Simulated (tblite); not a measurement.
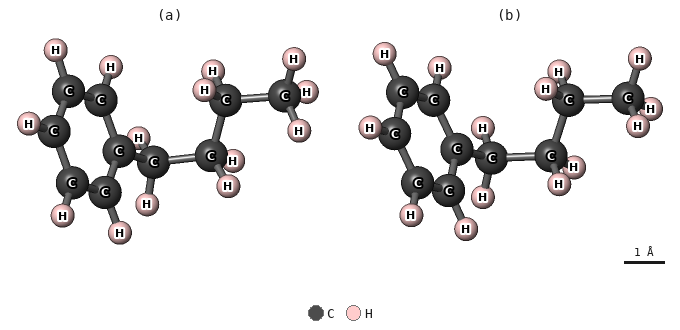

The structure of C10H14 before (left) and after (right) a relaxation, at one scale.

Style: ball-and-stick. Shown at a tilt.

These are results of tblite 0.8.0, GFN2-xTB geometry optimisation, gas phase, not measurements. 

Q: Describe what moved and what it gained.

A: After 85 geometry steps the energy has fallen by 0.324 eV. The atom that moves furthest after the best rigid fit is an H atom (0.45 Å). By element the largest moves are H 0.45 Å, C 0.19 Å. Near-neighbour distances that change, for instance: C–C 1.486 → 1.535 Å, C–H 1.118 → 1.092 Å, C–C 1.483 → 1.502 Å, C–C 1.507 → 1.526 Å. Among the angles between lasting bonds that change: C–C–H 114.5° → 109.1°, C–C–H 115.1° → 119.9°, C–C–H 105.1° → 109.1°.

Timing: the GFN2-xTB geometry optimisation behind this (24 atoms in its input) needed 0.7 s (wall time) on one thread of Arm Neoverse V1, with a peak memory of 0.18 GiB. The host was shared with other jobs.
